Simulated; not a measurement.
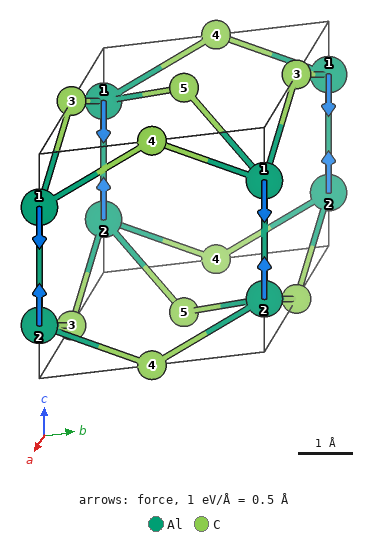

Starting geometry of solid Al$_{2}$C$_{3}$ (a generated structure, set up in P6/mmm) (coarse preliminary run) with the computed forces as blue arrows. The picture is a ball-and-stick view of the cell of the calculation, seen from a free direction.

Computed with DFT PBE, scalar-relativistic, plane waves, PAW.

The input:
```yaml
crystal:
  lattice:
    - [4.33833966, 0.0, 0.0]
    - [-2.16916983, 3.75711235, 0.0]
    - [0.0, 0.0, 4.77741341]
  atoms:
    - { symbol: Al, position: [0.0, 0.0, 0.76298866] }
    - { symbol: Al, position: [0.0, 0.0, 0.23701134] }
    - { symbol: C, position: [0.5, 0.0, 0.0] }
    - { symbol: C, position: [0.0, 0.5, 0.0] }
    - { symbol: C, position: [0.5, 0.5, 0.0] }
basis:
  ecutwfc: 420
kpoints:
  mp_grid: { grid: [6, 6, 4] }
hamiltonian:
  xc: pbe
scf:
  occupations: { method: gaussian, width: 0.1 }
  lower_state_search: "off"
output:
  forces: true
  stress: true
  eigenvalues: true
relax:
  adjacent_minimum: "off"
  f_tol: 0.04
  max_steps: 70
  cell: { stress_tol: 0.4 }
```

Command:
```bash
dft run input.yaml --threads 1 --pin off --max-ram 2560MiB --backend cpu --events-out ev --progress --plain --runs-dir out
```

**Is this structure relaxed? If not, where do the atoms go?**

It isn't relaxed: the largest force vector, on Al atoms, is 1.83 eV/Å. The atoms end up moving mostly along the starting forces (cosine between the two patterns 1.00). The energy falls by 601 meV per atom in 8 accepted moves (10 points after the start). The largest force component goes from 1.8 to 0.034 eV/Å. The pressure goes from −10.25 to −0.13 GPa. The line search rejected the trial step at point 7 of the run, counted from 0. At 1 point the geometry stayed and the basis and grid were re-selected for the new cell (energy shift of 0.4 meV per atom at most each time). The largest moves relative to the cell, 0.086 Å, are those of Al1 and Al2. Al1 goes along −c. C stays in place. The volume changes by −23.2 %, with a = b 4.338 → 3.640 Å (−16.1 %), c 4.777 → 5.214 Å (+9.1 %). Near-neighbour distances that change, for instance: Al1–Al2 2.265 → 2.644 Å, C3–C4 2.169 → 1.820 Å, Al1–C3 2.447 → 2.249 Å, Al1–Al2 (another image) 2.513 → 2.570 Å. Among the angles between lasting bonds that change: Al1–C4–Al2 55.1° → 72.0°, Al1–C4–Al1 124.9° → 108.0°. The space group stays P6/mmm (No. 191). Cost: 29 s on 1 thread of Intel(R) Xeon(R) Processor @ 2.70GHz, with other jobs on the host, peak memory 0.36 GiB.
